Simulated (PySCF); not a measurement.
**Single-point calculation of AlH (charge +1)**

The run: single-point calculation of AlH, charge +1, multiplicity 2. Method and program: FCI/def2-TZVPPD, ROHF (PySCF 2.14.0).

The run did not end well. The geometry is that of the parent species in another charge or spin state. The geometry comes from this level: GFN2-xTB.

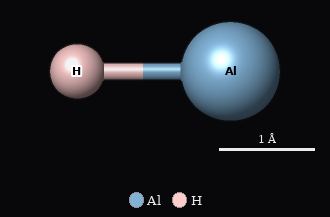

Figure 1. The input geometry (ball-and-stick view, seen on its broad side). Sticks mark near contacts. Bond lengths as drawn: Al–H 1.61 Å.

Input (input.py):
```python
from pyscf import gto, mcscf

molecule = gto.M(
    atom=[
    ('Al', (0.000000, 0.000000, 0.000000)),
    ('H', (0.000000, 0.000000, 1.613470)),
],
    verbose=4,
    spin=1,
    charge=1,
    basis='def2-tzvppd',
    max_memory=1860,
)

hf = molecule.ROHF()
hf.conv_tol = 1e-10
hf.kernel()
if not hf.converged:
    hf = hf.newton().run(hf.mo_coeff, hf.mo_occ)

cas = mcscf.CASCI(hf, hf.mo_coeff.shape[-1] - 5, (molecule.nelec[0] - 5, molecule.nelec[1] - 5))  # full CI above the frozen core
cas.fix_spin_(ss=0.75)
cas.kernel()
e_final = cas.e_tot
print(f'total energy: {e_final:.8f} hartree')
```

Run on 1 thread of Arm Neoverse V2, 24 GiB of memory available, shared host.

Launched with:
```bash
OMP_NUM_THREADS=1 python input.py
```

Log:
```
PySCF version 2.14.0

[INPUT] num. atoms = 2
[INPUT] num. electrons = 13
[INPUT] charge = 1
[INPUT] spin (= nelec alpha-beta = 2S) = 1
[INPUT] symmetry False subgroup None
[INPUT] Mole.unit = angstrom
[INPUT] Symbol           X                Y                Z      unit          X                Y                Z       unit  Magmom
[INPUT]  1 Al     0.000000000000   0.000000000000   0.000000000000 AA    0.000000000000   0.000000000000   0.000000000000 Bohr   0.0
[INPUT]  2 H      0.000000000000   0.000000000000   1.613470000000 AA    0.000000000000   0.000000000000   3.049016410202 Bohr   0.0

nuclear repulsion = 4.26367006635388
number of shells = 23
number of NR pGTOs = 88
number of NR cGTOs = 65
basis = def2-tzvppd
ecp = {}

******** <class 'pyscf.scf.rohf.ROHF'> ********
method = ROHF
initial guess = minao
damping factor = 0
level_shift factor = 0
DIIS = <class 'pyscf.scf.diis.CDIIS'>
diis_start_cycle = 1
diis_space = 8
diis_damp = 0
SCF conv_tol = 1e-10
SCF conv_tol_grad = None
SCF max_cycles = 50
direct_scf = True
direct_scf_tol = 1e-13
num. doubly occ = 6  num. singly occ = 1
Set gradient conv threshold to 1e-05
init E= -242.234554483853
  HOMO = -0.170643578697756  LUMO = 0.0044520170003624  gap/eV = 4.76459
cycle= 1 E= -242.158398052931  delta_E= 0.0762  |g|= 0.159  |ddm|= 0.704
  HOMO = -0.462002784261289  LUMO = -0.218997716709916  gap/eV = 6.61250
cycle= 2 E= -242.182702642147  delta_E= -0.0243  |g|= 0.0521  |ddm|= 0.471
  HOMO = -0.434879053791621  LUMO = -0.198425284026221  gap/eV = 6.43423
cycle= 3 E= -242.18540225163  delta_E= -0.0027  |g|= 0.0222  |ddm|= 0.123
  HOMO = -0.427368352059979  LUMO = -0.193488724684546  gap/eV = 6.36419
cycle= 4 E= -242.187032123477  delta_E= -0.00163  |g|= 0.0133  |ddm|= 0.0708
  HOMO = -0.426674242723031  LUMO = -0.193873740628415  gap/eV = 6.33482
cycle= 5 E= -242.188005569259  delta_E= -0.000973  |g|= 0.00242  |ddm|= 0.0881
  HOMO = -0.427074325343783  LUMO = -0.193910006671753  gap/eV = 6.34472
cycle= 6 E= -242.188017233906  delta_E= -1.17e-05  |g|= 0.000505  |ddm|= 0.00898
  HOMO = -0.426833561017348  LUMO = -0.193887471297278  gap/eV = 6.33879
cycle= 7 E= -242.188017505098  delta_E= -2.71e-07  |g|= 5.69e-05  |ddm|= 0.00141
  HOMO = -0.426830980460279  LUMO = -0.19387690131984  gap/eV = 6.33900
cycle= 8 E= -242.1880175076  delta_E= -2.5e-09  |g|= 2.33e-05  |ddm|= 0.000303
  HOMO = -0.426829157882434  LUMO = -0.193875166661224  gap/eV = 6.33900
cycle= 9 E= -242.188017508626  delta_E= -1.03e-09  |g|= 3.31e-06  |ddm|= 0.000115
  HOMO = -0.426829176558654  LUMO = -0.193875279250215  gap/eV = 6.33900
cycle= 10 E= -242.188017508668  delta_E= -4.21e-11  |g|= 5.45e-07  |ddm|= 2.28e-05
  HOMO = -0.426829063509651  LUMO = -0.193875209571757  gap/eV = 6.33900
```

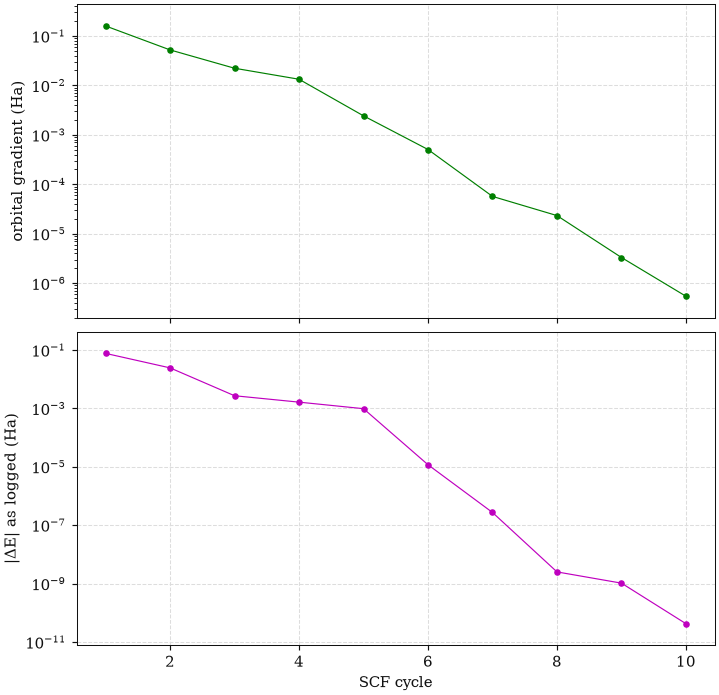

Figure 2. Convergence of the self-consistent field: orbital gradient and size of the energy change against the SCF cycle. The run ended after 10 cycles.

```
Extra cycle  E= -242.188017508669  delta_E= -6.82e-13  |g|= 2.39e-07  |ddm|= 1.64e-06
converged SCF energy = -242.188017508669

******** <class 'pyscf.mcscf.casci.CASCI'> ********
CAS (2e+1e, 60o), ncore = 5, nvir = 0
natorb = False
canonicalization = True
sorting_mo_energy = False
******** <class 'pyscf.fci.addons.SpinPenaltyFCISolver'> ********
max. cycles = 200
conv_tol = 1e-08
davidson only = True
linear dependence = 1e-12
level shift = 0.001
max iter space = 12
nroots = 1
pspace_size = 400
spin = None
```

What the run reported:

| quantity | value |
| --- | --- |
| outcome | stopped at the time limit |
| basis functions | 65 |
| wall time | 4.4 min |
| peak memory | 0.35 GiB |

The run was cut off by its time limit, so the output is incomplete.
